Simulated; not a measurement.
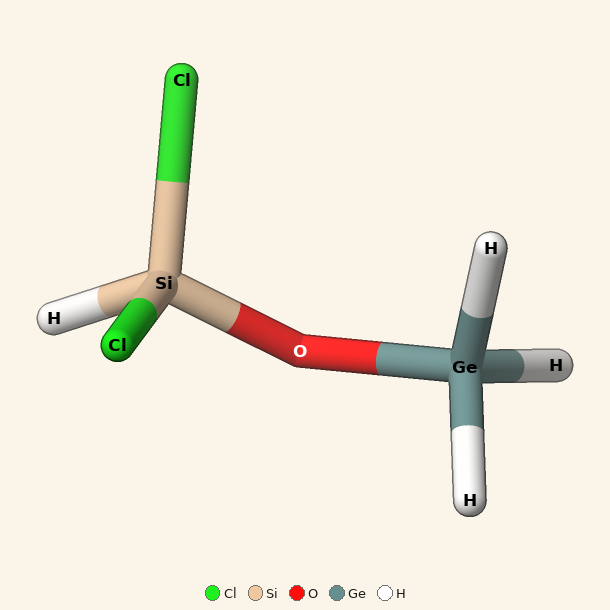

The structure as it stands in the input.

The calculation was set up as follows.

```yaml
crystal:
  periodic: [false, false, false]
  atoms:
    - {symbol: Cl, position_ang: [-1.700524, -1.243558, 1.514341]}
    - {symbol: Si, position_ang: [-0.695095, 0.520455, 1.247571]}
    - {symbol: Cl, position_ang: [0.915385, 0.504341, 2.508017]}
    - {symbol: O, position_ang: [-0.223414, 0.672101, -0.277399]}
    - {symbol: Ge, position_ang: [0.678292, -0.353398, -1.438478]}
    - {symbol: H, position_ang: [-1.577668, 1.634306, 1.619394]}
    - {symbol: H, position_ang: [1.606392, -1.277161, -0.639976]}
    - {symbol: H, position_ang: [-0.368028, -1.138534, -2.236744]}
    - {symbol: H, position_ang: [1.453159, 0.635146, -2.313624]}
basis:
  gaussian: {orbitals: def2-SVP}
hamiltonian: {xc: {name: PBE}, dispersion: d4}
md: {timestep: 1 fs, n_steps: 50, ensemble: nvt_langevin, temperature: 700, initial_velocities: maxwell_boltzmann, friction: 0.01, seed: 792}
```

It was started with:

```sh
dft run in.yaml --threads 4 --pin off --events-out ev --progress --plain --max-ram 10444MiB
```

What the program printed (its end):

```
mean field -91512.87883749 eV, -3363.0362676207 hartree, gradient 2.6e-5 eV, S^2 0.000000; 1 other end points of the search recorded, 0 dependent functions left out
the calculation of the forces begins
reference -91512.87887591 eV, -3363.0362690325 hartree; 46, 46 occupied and 74, 74 virtual orbitals, 1312 factors
md step    50: t =    50.00 fs  T =   455.1 K  F+E_penalty+E_count = -91513.16175828 eV  E_kin = 0.529491 eV  (28 SCF iters, 3 dispersion substeps)
Total energy: -91513.16179670 eV, -3363.0466661796 hartree
Atom 0 at    -1.709440    -1.339305     1.725359 Å, force     0.363793     0.518860    -0.432431 eV/Å
Atom 1 at    -0.769155     0.493454     1.206317 Å, force    -0.228420    -0.527568     0.986242 eV/Å
Atom 2 at     0.938519     0.619086     2.403333 Å, force     0.038983    -0.072850    -0.289464 eV/Å
Atom 3 at    -0.382296     0.584178    -0.400917 Å, force    -0.346536    -0.150230     0.750331 eV/Å
Atom 4 at     0.786635    -0.346402    -1.433436 Å, force     1.093416     0.051391    -0.640641 eV/Å
Atom 5 at    -1.667447     1.534774     1.831093 Å, force     0.114022    -0.034271    -0.750315 eV/Å
Atom 6 at     1.914209    -1.241195    -0.629582 Å, force    -1.050308     0.821005    -0.483134 eV/Å
Atom 7 at     0.024924    -1.129023    -2.530907 Å, force    -0.275677    -0.386262     0.370312 eV/Å
Atom 8 at     1.337161     0.826390    -2.330225 Å, force     0.290726    -0.220076     0.489101 eV/Å
Dipole moment:     0.142195     0.004712    -0.358429 e Å
```

The calculation finished and met its thresholds.

Cost: the calculation behind this (9 atoms in its input) took 55 s of wall time on 4 threads of AMD EPYC 7B13. The host was shared with other jobs. The program was a development build.
